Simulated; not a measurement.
# C$_{2}$H$_{4}$N$_{2}$Si: what the fields show

The calculation's input:

```
crystal:
  periodic: [false, false, false]
  atoms:
    - {symbol: N, position_ang: [-0.139981, 2.069642, 0.535398]}
    - {symbol: C, position_ang: [0.008722, 0.879756, 0.171678]}
    - {symbol: N, position_ang: [0.972591, 0.361326, -0.781143]}
    - {symbol: C, position_ang: [0.705842, -0.902007, -0.791918]}
    - {symbol: Si, position_ang: [-0.703969, -0.858284, 0.462280]}
    - {symbol: H, position_ang: [0.535078, 2.673152, 0.056706]}
    - {symbol: H, position_ang: [1.272318, -1.581347, -1.424974]}
    - {symbol: H, position_ang: [-2.074796, -1.169052, -0.020893]}
    - {symbol: H, position_ang: [-0.487406, -1.519584, 1.775667]}
basis:
  gaussian: {orbitals: def2-TZVPP}
hamiltonian: {xc: pbe0, dispersion: d4}
output: {orbitals: {seedname: orbitals}}
```

Launched as:

```sh
dft run in.yaml --threads 2 --pin off --events-out ev --progress --plain --max-ram 4352MiB
```

Geometry: PBE0-D4/def2-TZVP.

Computed with RKS PBE0-D4/def2-TZVPP.

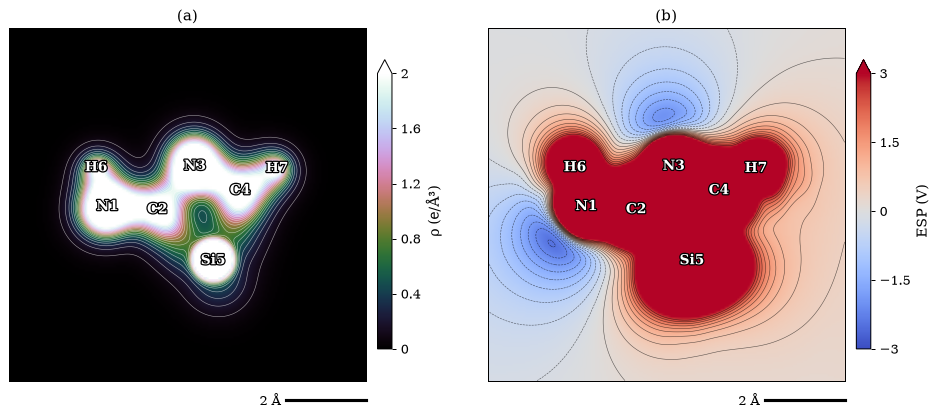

Figure 1. (a) total electron density; (b) electrostatic potential on the plane of atoms N3, C4 and Si5.

**What do the fields say about this system?**

- The section cuts through N, C, Si and H sites.
- C–N (1.25 Å): ρ at the midpoint is about 3 e/Å³.
- C–Si (1.89 Å): ρ at the midpoint is about 0.9 e/Å³.
- N–H (1.02 Å): the density is about 2.9 e/Å³ at the midpoint.
- C–N (1.45 Å): ρ at the midpoint is about 2 e/Å³.
- C–H (1.09 Å): the density is about 2.1 e/Å³ at the midpoint.
- In this plane, outside the dense part of the molecule, the potential is most negative (−2.5 V) near N1.

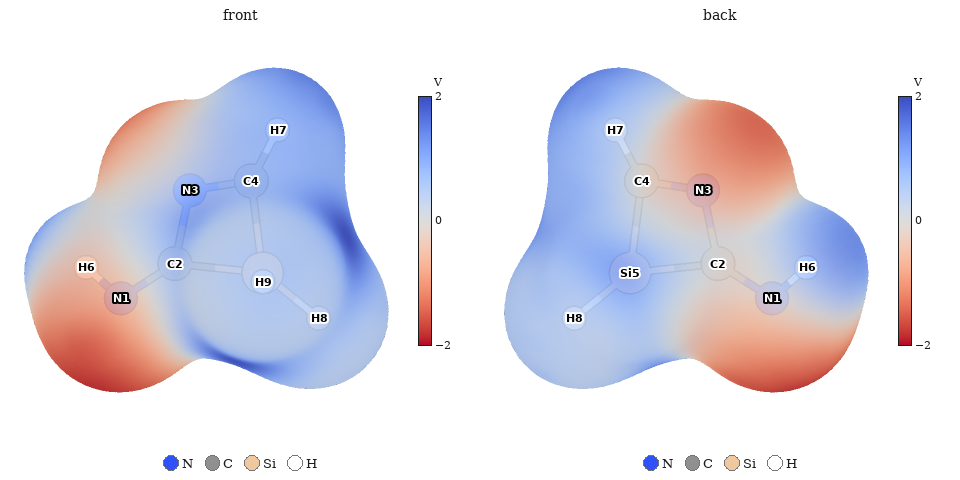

Figure 2. The molecular electrostatic potential painted on the density surface at 0.002 e/bohr³, seen from the front and from behind; red is negative and blue positive.

**Where is the surface potential most negative and most positive?**

The most negative region (about −1.8 V) lies over N1, the most positive (about +1.9 V) over Si5. N1 is a likely acceptor of a hydrogen bond.

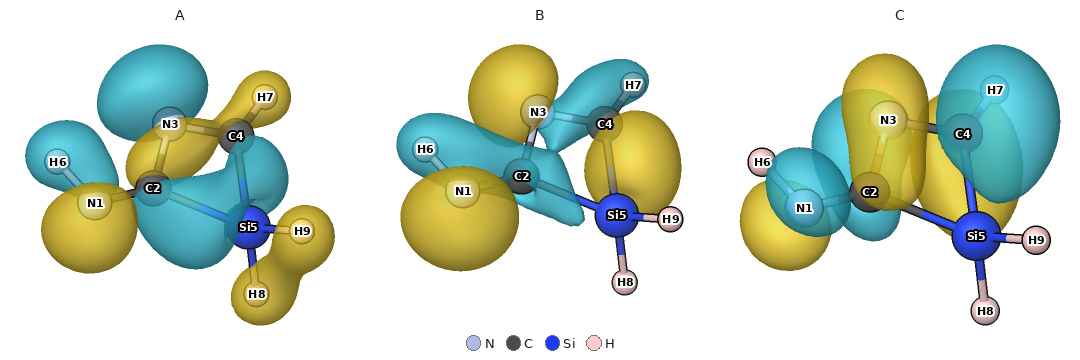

Figure 3. Three frontier orbitals at ±0.1 Å⁻³ᐟ² (yellow and cyan are the two phases), in no order.

**Which picture is the HOMO−1, the HOMO and the LUMO?**

B is the HOMO−1 (−8.44 eV). By Hirshfeld shares it lies mainly on N1 (about 40 %), N3 (about 25 %), C4 (about 15 %), Si5 (about 10 %) and C2 (about 5 %). A is the HOMO (−7.25 eV). Its weight (Hirshfeld) is mainly on N3 (about 35 %), N1 (about 20 %), Si5 (about 15 %), C2 (about 15 %) and C4 (about 5 %). C is the LUMO (−1.81 eV). It lies mainly on C4 (about 35 %), N3 (about 25 %), N1 (about 15 %) and C2 (about 10 %).

**What is the HOMO–LUMO gap?**

5.44 eV between the orbital energies.

Run time: the PBE0-D4/def2-TZVPP single point behind this (9 atoms in its input) took 3.8 s of wall time on 2 threads of Arm Neoverse V1. The host was shared, and the program was a development build.
